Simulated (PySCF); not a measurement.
```
atom    x (Å)    y (Å)    z (Å)
   O  -2.4552   0.8190   0.9014
   C  -1.9989  -0.4996   0.6536
   C  -1.0743  -0.5709  -0.5555
  Si   0.4844   0.5224  -0.3117
   O   0.1965   1.6109   0.8599
  Si   2.2371  -0.7665   0.4543
   S   4.0642   0.3748   0.5073
   H  -2.9376   1.1201   0.1231
   H  -1.4684  -0.7963   1.5612
   H  -2.8592  -1.1724   0.5291
   H  -1.6362  -0.2520  -1.4355
   H  -0.8052  -1.6125  -0.7225
   H   0.6798   1.2601  -1.5714
   H  -0.7099   1.7297   1.1625
   H   2.0899  -1.3306   1.8025
   H   2.6246  -1.8685  -0.4223
   H   3.5614   1.4443   1.1035
```

Geometry: GFN2-xTB.

These are results of PySCF, B3LYP/def2-SVPD, SCF density, gas phase, not measurements.

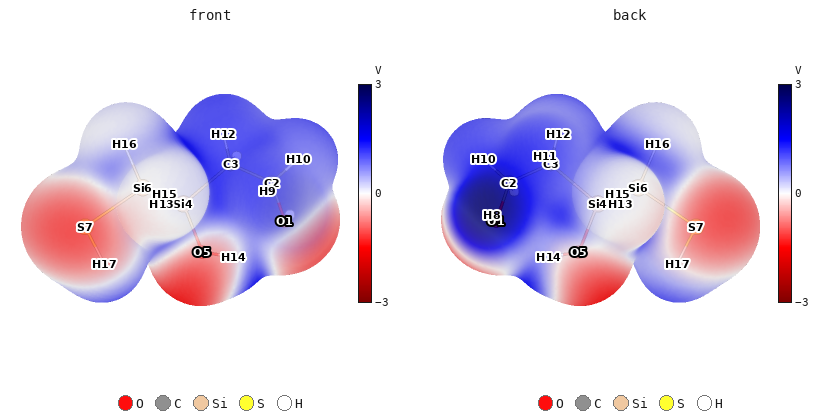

C₂H₁₀O₂SSi₂. The molecular electrostatic potential painted on the density surface at 0.002 e/bohr³, seen from the front and from behind; the colour scale runs from red (negative) to blue (positive).

### Describe the electrostatic potential map.

The most negative region (about −1.3 V) lies over O5, the most positive (about +2.7 V) over H8. O5 is a likely acceptor of a hydrogen bond.

The TDDFT B3LYP/def2-SVPD run behind this (17 atoms in its input) needed 1.8 min of wall time on one thread of Arm Neoverse N1, with a peak memory of 0.96 GiB. The host was shared with other jobs, which can slow a run.
